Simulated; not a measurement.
System: HPbNO₄, space group P2_1 (No. 4) (cell built by us, not taken from a database).

Starting cell:
```xyz
14
Lattice="6.4345 0.0000 0.0087 0.0000 4.1109 0.0000 -3.1488 0.0000 7.7203" Properties=species:S:1:pos:R:3 pbc="T T T"
H     0.2769    0.3972    3.9549
H     3.0088    2.4526    3.7740
Pb    5.4168    2.4873    2.2678
Pb   -2.1311    0.4318    5.4611
N     1.3145    1.5041    6.1266
N     1.9712    3.5595    1.6024
O    -0.6130    0.3781    3.5271
O     0.1283    1.8988    6.2234
O     2.2065    1.9134    6.9088
O     1.6376    0.6685    5.2028
O     3.8987    2.4336    4.2019
O     3.1574    3.9543    1.5056
O     1.0791    3.9688    0.8202
O     1.6481    2.7240    2.5262
```

Computed with an electronic-structure code: Born effective charges by linear response at the zone centre, in units of the proton charge, Cartesian axes of the given cell; plane-wave DFT, no spin polarisation. Level: PBE.

- k mesh: 4×5×3
- occupations: fixed
- potentials: built-in PAW
- wave cutoff: 420 eV
- density cutoff: 1680 eV
- program settings: xc grid level 2, xc grid task field_response

Describe the result: the mean Born effective charge of each atom. The cases: H 1; H 2; Pb 1; Pb 2; N 1; N 2; O 1; O 2; O 3; O 4; O 5; O 6; O 7; O 8.

Pb 1 and Pb 2 share the largest size, 2.87 e, and the charges add up to 0.00 e. N 1 and N 2 are equally anisotropic; for N 1: its diagonal components run from 0.97 to 3.23 e.

```csv
atom,mean Born effective charge (e),Born charge xx (e),Born charge zz (e)
H 1,0.45,0.762,0.510
H 2,0.45,0.762,0.510
Pb 1,2.87,3.072,2.495
Pb 2,2.87,3.072,2.495
N 1,1.95,3.230,1.664
N 2,1.95,3.230,1.664
O 1,-1.68,-1.307,-1.614
O 2,-1.20,-2.578,-0.484
O 3,-1.19,-1.656,-1.356
O 4,-1.21,-1.523,-1.216
O 5,-1.68,-1.307,-1.614
O 6,-1.20,-2.578,-0.484
O 7,-1.19,-1.656,-1.356
O 8,-1.21,-1.523,-1.216
```

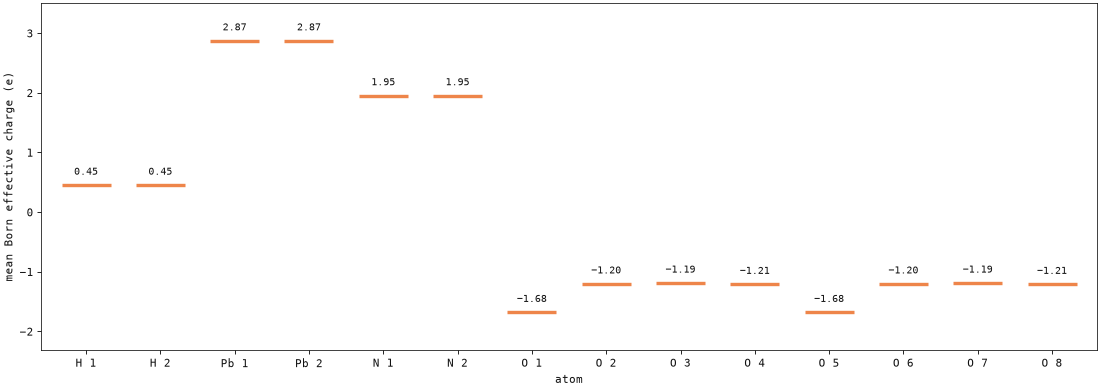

Note: spin-orbit coupling left out, heavy elements.

The run behind this (14 atoms in its input) took 70 s of wall time on 8 threads of Arm Neoverse V1, with a peak memory of 2.1 GiB. Command: `dft run input.yaml --threads 8 --pin off --max-ram 20480MiB --backend cpu --events-out ev --progress --plain --runs-dir out`. The host was shared, and the program was a development build.
